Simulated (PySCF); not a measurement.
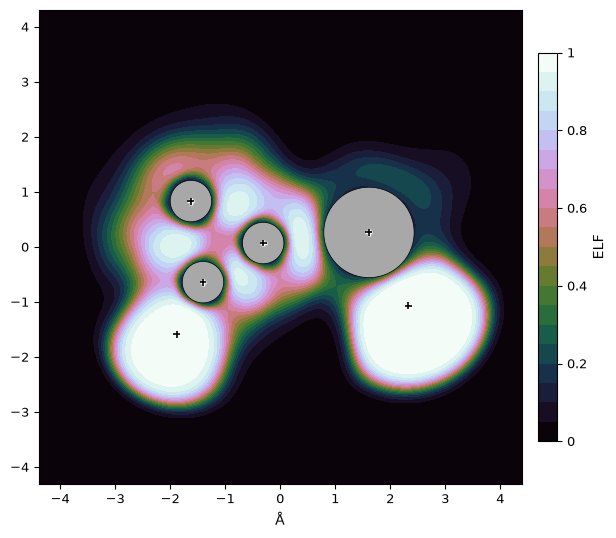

The ELF on a plane through atoms (crosses mark nuclei in the plane; grey discs cover the cores).

Theory: CAM-B3LYP/def2-SVPD, SCF density, gas phase (PySCF).

Candidates:
A. C₃H₇BrOSi₂
B. C₄H₉NOSi₂
C. C₃H₆BrGeN

Which system is this?

Answer. Candidate C: C₃H₆BrGeN on the plane of atoms C4, C5 and C6, which holds Ge, C and H. C–C (1.30 Å): the ELF peaks at about 0.85 between the atoms: a multiple bond. C–Ge (1.93 Å): the ELF peaks at about 0.95 in the valence shell of C, 0.7 Å from its nucleus, and is about 0.70 at the midpoint.

Run times: 3 timed runs behind this (TDDFT CAM-B3LYP/def2-SVPD; inputs of 12 to 17 atoms) needed 1.7 to 2.4 min of wall time each, on one thread of Arm Neoverse N1. The hosts were shared, so the times are rough.
